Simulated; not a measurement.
# C2H5GaN2: what the fields show

The calculation's input:

```
crystal:
  periodic: [false, false, false]
  atoms:
    - { symbol: "N", position_ang: [-1.3099, 0.95058, 1.39273] }
    - { symbol: Ga, position_ang: [-1.06624, 0.30219, -0.34748] }
    - { symbol: C, position_ang: [0.08231, -1.61524, -0.31228] }
    - { symbol: "N", position_ang: [1.06126, -0.97811, -0.7011] }
    - { symbol: C, position_ang: [1.0909, 0.30952, -1.10617] }
    - { symbol: H, position_ang: [-1.7536, 0.42941, 2.143] }
    - { symbol: H, position_ang: [-1.3524, 1.92817, 1.66275] }
    - { symbol: H, position_ang: [0.17328, -2.66056, -0.04681] }
    - { symbol: H, position_ang: [2.01413, -1.13163, -1.08848] }
    - { symbol: H, position_ang: [1.76951, 0.92253, -0.51532] }
basis:
  gaussian: { orbitals: def2-SVP }
hamiltonian:
  xc: b3lyp
  dispersion: d4
relax:
  f_tol: 0.02
  max_steps: 50
output:
  orbitals: {}
```

Command:

```sh
dft run input.yaml --threads 2 --pin off --max-ram 3072MiB --backend cpu --events-out ev --progress --plain --runs-dir out
```

The fields are those of the run's last geometry, not of the input's.

Theory: RKS B3LYP-D4/def2-SVP.

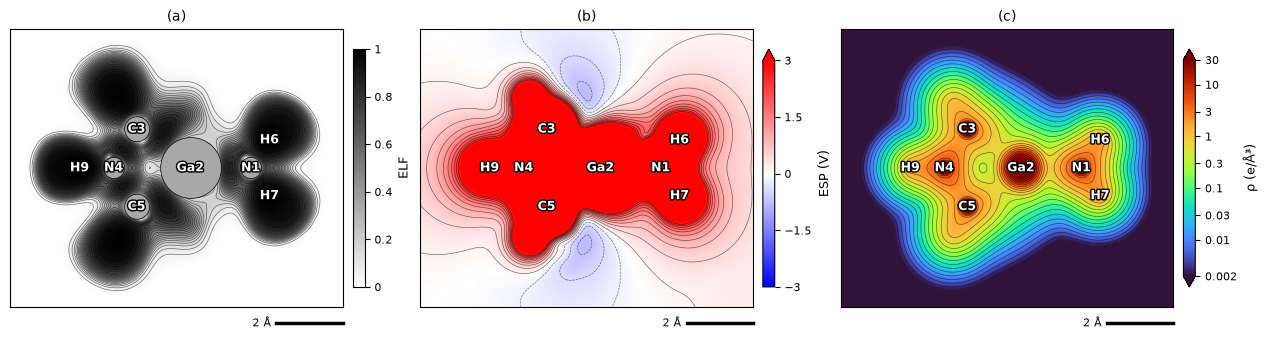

Figure 1. (a) ELF; (b) molecular electrostatic potential; (c) electron density on the plane of atoms C3, N4 and H9. Grey discs cover the atomic cores in the ELF map.

Q: What do the fields say about this system?

A: The plane passes through N, Ga, C and H nuclei. C–N (1.36 Å): the density is about 2.3 e/Å³ at the midpoint; the ELF peaks at about 0.90 between the atoms; a covalent bond. Ga–N (1.81 Å): the density is about 0.92 e/Å³ at the midpoint; the ELF peaks at about 0.85 in the valence shell of N, 0.6 Å from its nucleus, and is about 0.35 at the midpoint. C–Ga (2.00 Å): ρ is about 0.7 e/Å³ halfway; the ELF peaks at about 0.85 in the valence shell of C, 0.7 Å from its nucleus, and is about 0.50 at the midpoint. N–H (1.01 Å): the density is about 2.8 e/Å³ at the midpoint; the ELF climbs to about 1 towards the hydrogen, as it does in any bond to H (a covalent bond by its length). In this plane, outside the dense part of the molecule, the potential is most negative (−0.8 V) near C3 and C5.

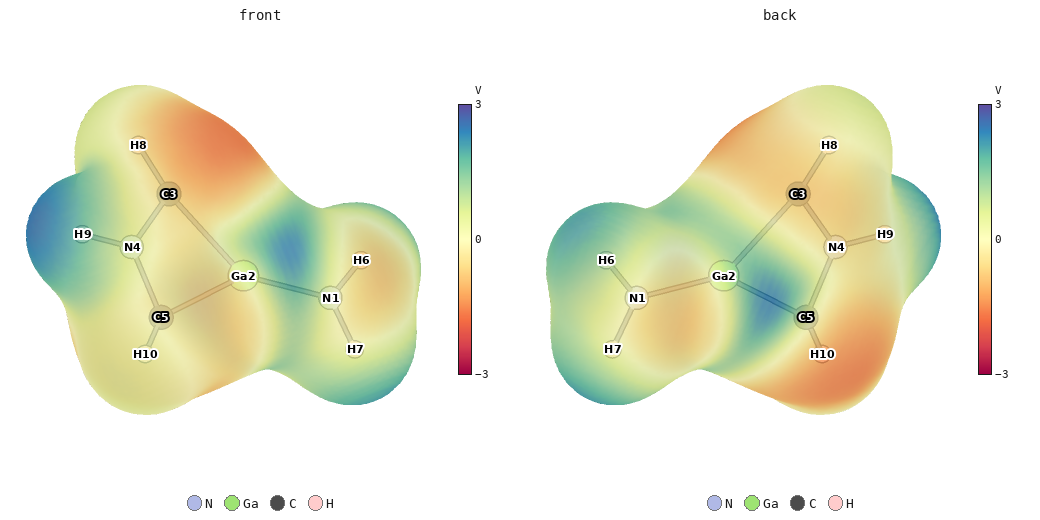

Figure 2. The molecular electrostatic potential painted on the density surface at 0.004 e/bohr³, seen from the front and from behind; red is negative and blue positive.

Q: Describe the electrostatic potential map.

A: The most negative region (about −1.7 V) lies over C3 and C5, the most positive (about +2.5 V) over H9.

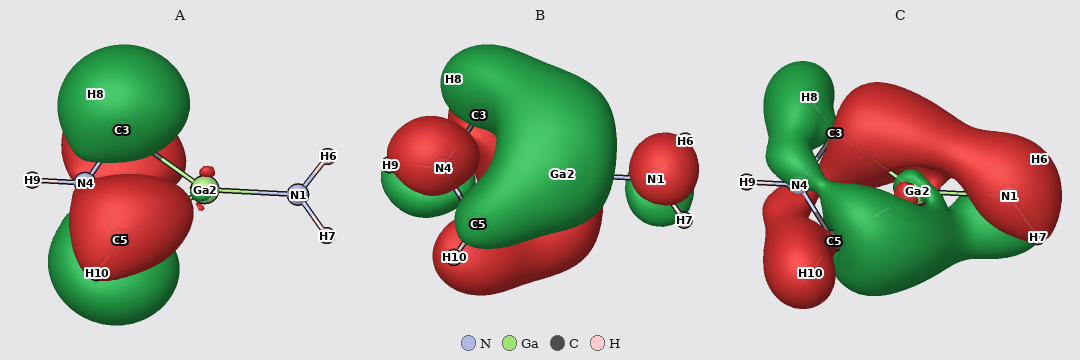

Figure 3. Three frontier orbitals at ±0.08 Å⁻³ᐟ² (green and red are the two phases), in no order.

Q: Which picture is the HOMO−1, the HOMO and the LUMO?

A: C is the HOMO−1 (−7.09 eV). Its weight (Hirshfeld) is mainly on Ga2 (about 20 %), N1 (about 20 %), C3 (about 20 %) and C5 (about 20 %). A is the HOMO (−3.87 eV). It lies mainly on C3 (about 40 %), C5 (about 40 %) and Ga2 (about 5 %). B is the LUMO (−1.24 eV). By Hirshfeld shares it lies mainly on Ga2 (about 40 %), N4 (about 20 %), C3 (about 15 %), C5 (about 15 %) and N1 (about 5 %).

Q: What is the HOMO–LUMO gap?

A: 2.63 eV between the orbital energies.

Cost: the B3LYP-D4/def2-SVP relaxation behind this (10 atoms in its input) took 41 s of wall time on 2 threads of Arm Neoverse V2, with a peak memory of 0.28 GiB. The host was shared, and the program was a development build.
